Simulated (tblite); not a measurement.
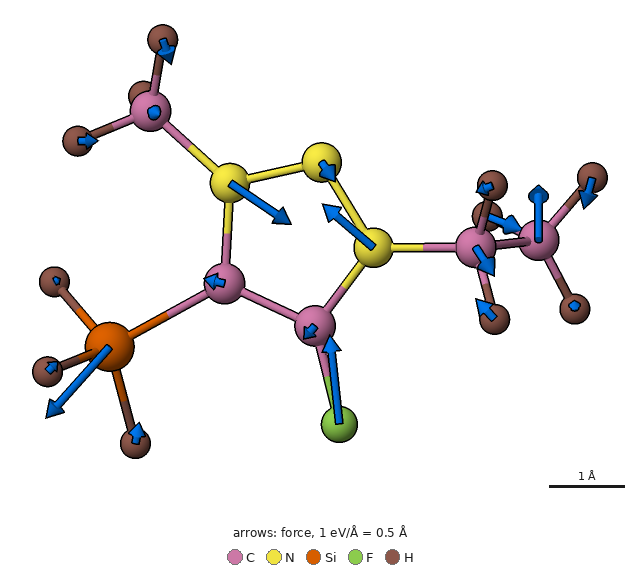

Starting geometry of C5H11FN3Si (charge +1) with the computed forces as blue arrows. The picture is a ball-and-stick view, seen at a tilt.

All numbers below come from tblite 0.8.0, GFN2-xTB geometry optimisation, gas phase. 

> Is this structure relaxed? If not, where do the atoms go?

It isn't relaxed: the largest force vector, on the Si atom, is 2.67 eV/Å. The final displacements have little in common with the starting forces (cosine between the two patterns 0.22). After 112 geometry steps the energy has fallen by 88.6 kJ/mol. The atom that moves furthest after the best rigid fit is an H atom (0.90 Å). By element the largest moves are H 0.90 Å, F 0.31 Å, Si 0.22 Å, C 0.21 Å, N 0.15 Å. Near-neighbour distances that change, for instance: C–Si 1.845 → 1.923 Å, C–F 1.365 → 1.308 Å, N–N 1.351 → 1.302 Å, C–H 1.134 → 1.087 Å. Bond angles that change, for instance: H–Si–H 105.8° → 115.7°, C–Si–H 110.1° → 102.9°, N–C–C 109.6° → 102.6°. Among other motions, torsion angles change about C–C by about 50°, C–Si by about 30°, C–N by about 20°.

The GFN2-xTB geometry optimisation behind this (21 atoms in its input) took 1 s on one thread of Arm Neoverse V1, with a peak memory of 0.18 GiB. The host was shared, so the time is rough.
